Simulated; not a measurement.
```xyz
12
Lattice="5.2828 0.0000 0.0000 0.0000 5.2828 0.0000 0.0000 0.0000 5.2828" Properties=species:S:1:pos:R:3 pbc="T T T"
Si    0.0000    0.0000    0.0000
Si    2.6414    2.6414    0.0000
Si    2.6414    0.0000    2.6414
Si    0.0000    2.6414    2.6414
Be    1.3207    1.3207    1.3207
Be    3.9621    3.9621    1.3207
Be    3.9621    1.3207    3.9621
Be    1.3207    3.9621    3.9621
Be    3.9621    1.3207    1.3207
Be    1.3207    3.9621    1.3207
Be    1.3207    1.3207    3.9621
Be    3.9621    3.9621    3.9621
```

Space group Fm-3m; started from the antifluorite prototype, which need not be the ambient phase.

Theory: DFT, HSE06, plane waves, PAW.

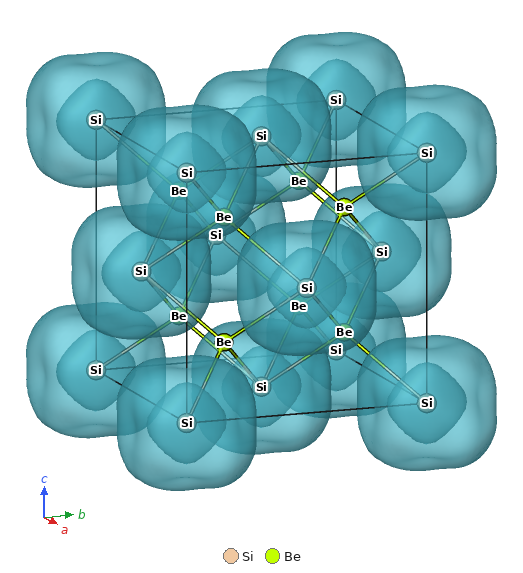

Be2Si. Isosurface of the ELF at 0.65 (cyan), seen slightly off an axis. Core shells and regions of very low density are left out. Sticks mark near contacts.

In a PAW calculation such maps are meaningful between the atoms, not at the nuclei.

What do the ELF domains correspond to?

The ELF exceeds this value in four regions wrapped around Si (the valence shell of each), counted in one cell of 12 atoms. Regions shared between cells count once. Profiles from the grid: Be–Si (2.29 Å): the ELF peaks at about 0.85 in the valence shell of Si, 1.1 Å from its nucleus, and is about 0.85 at the midpoint.

The HSE06 single point behind this (3 atoms in its input) needed 4 s of wall time on 4 threads of Arm Neoverse N1, with a peak memory of 0.46 GiB. The command was `dft run input.yaml --threads 4 --pin off --max-ram 3686MiB --backend cpu --events-out ev --progress --plain --runs-dir out`. The host was shared with other jobs. The program was a development build.
